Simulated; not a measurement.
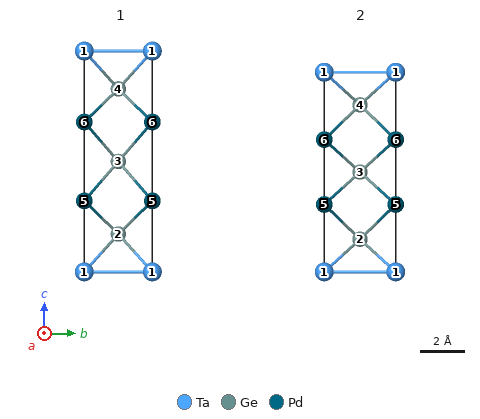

Two geometries of a crystal of TaGe3Pd2 (a generated structure, set up in P4/mmm), drawn at one scale. One is the start of a relaxation, the other its converged end. Style: ball-and-stick. Shown: the cell of the calculation, along the a axis.

Level of theory: DFT PBE, scalar-relativistic, plane waves, PAW. Set-up: plane-wave cutoff 420 eV; k-point mesh 12 × 12 × 4; occupations gaussian; smearing width 0.1 eV; no spin polarisation; cell and atoms relaxed; force threshold 0.01 eV/Å; at most 80 steps.

Question: Which of the two is the end point?

Answer: Structure 2 is the relaxed one. The energy falls by 22.1 meV per cell of the calculation in 12 accepted moves (16 points after the start). The largest force component goes from 0.095 to 0.0021 eV/Å. The pressure goes from −0.45 to 0.02 GPa. The line search rejected the trial steps at points 5, 11, 12 of the run, counted from 0. At 1 point the geometry stayed and the basis and grid were re-selected for the new cell (energy shift of 0.3 meV per cell of the calculation at most each time). The largest moves relative to the cell, 0.15 Å, are those of Pd5 and Pd6. Pd6 goes along −c. Largest moves by element: Pd 0.15 Å, Ge 0.07 Å. Ta stays in place. Cell: a = b 3.112 → 3.263 Å (+4.9 %), c 10.095 → 9.126 Å (−9.6 %). Volume −0.6 %. Some distances before and after: Ta1–Pd5 3.246 → 3.080 Å, Ta1–Ta1 3.112 → 3.263 Å, Ge2–Pd5 2.672 → 2.801 Å, Ge3–Pd5 2.844 → 2.743 Å. The space group stays P4/mmm (No. 123). Cost: 18 min on 1 thread of Intel(R) Xeon(R) Processor @ 2.50GHz (Skylake/Cascade Lake), with other jobs on the host, peak memory 0.66 GiB.
